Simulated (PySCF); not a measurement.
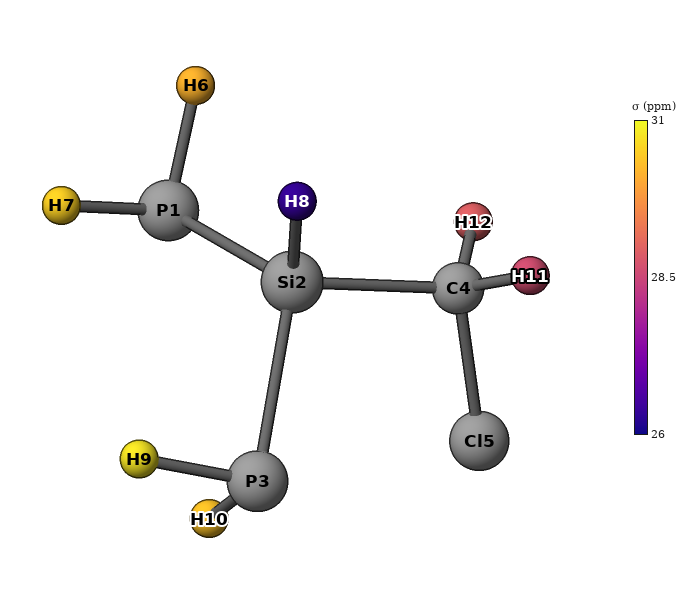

Atoms are coloured by their isotropic NMR shieldings (H only, the others grey). Geometry: an image of a reaction path computed with GFN2-xTB, not a minimum. Level of theory: GIAO PBE0/pcSseg-1 NMR shielding, non-relativistic, gas phase (PySCF 2.14.0).

Give the isotropic NMR shieldings of the H atoms atom by atom.

```
atom  σ (ppm)
  H6    30.17
  H7    30.53
  H8    26.38
  H9    30.78
 H10    30.37
 H11    28.65
 H12    28.94
```

The PBE0/pcSseg-1 NMR shielding run behind this (12 atoms in its input) took 13 s (wall time) on one thread of Arm Neoverse V1, with a peak memory of 0.79 GiB. The host was shared with other jobs, which can slow a run.
